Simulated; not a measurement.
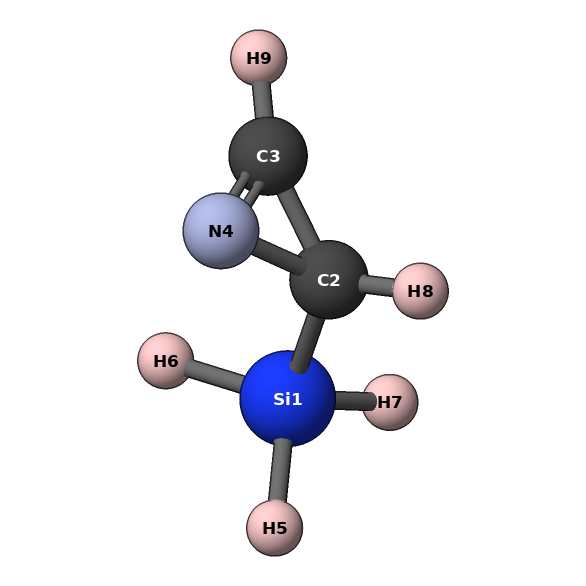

The questions are on Mulliken charges. Computed geometry: PBE0-D4/def2-TZVP optimisation. No frequency run is at hand to confirm it as a minimum. Method: RKS PBE0-D4/def2-TZVP.

Which atom carries the highest charge (most positive or least negative)?

Answer. Si1 (0.17 e).

And the lowest?

Answer. N4 (−0.19 e).

Give the Mulliken charges atom by atom.

```
atom  value (e)
 Si1       0.17
  C2      −0.18
  C3      −0.01
  N4      −0.19
  H5      −0.02
  H6      −0.02
  H7      −0.03
  H8       0.12
  H9       0.16
```

Mulliken values depend strongly on the basis set and can even reverse the polarity of a bond.

Timing: the PBE0-D4/def2-TZVP relaxation behind this (9 atoms in its input) took 41 s on 2 threads of Arm Neoverse V2. The host was shared, and the program was a development build.
